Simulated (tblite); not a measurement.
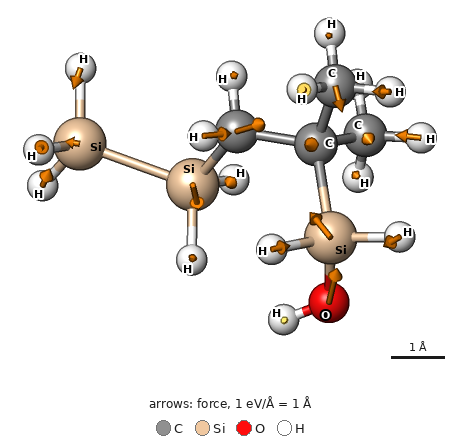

Starting geometry of C4H16OSi3 with the computed forces as orange arrows. The picture is a ball-and-stick view, seen at a tilt.

The calculation used GFN2-xTB geometry optimisation, gas phase in tblite. 

What follows when this structure is relaxed?

It isn't relaxed: the largest force vector, on a C atom, is 1.12 eV/Å. The final displacements have little in common with the starting forces (cosine between the two patterns 0.30). Over 85 geometry steps the energy falls by 24.4 kJ/mol. The atom that moves furthest after the best rigid fit is an H atom (0.48 Å). Largest moves by element: H 0.48 Å, O 0.10 Å, Si 0.10 Å, C 0.08 Å. Near-neighbour distances that change, for instance: C–Si 1.992 → 1.919 Å, O–Si 1.658 → 1.623 Å, C–C 1.571 → 1.537 Å, C–Si 1.873 → 1.905 Å. Bond angles that change, for instance: O–Si–H 109.8° → 100.2°, Si–O–H 116.5° → 121.7°, H–Si–H 107.8° → 104.4°. Among other motions, groups turn about O–Si by about 30°. Cost: 1.5 s on 1 thread of Arm Neoverse N1, with other jobs on the host.
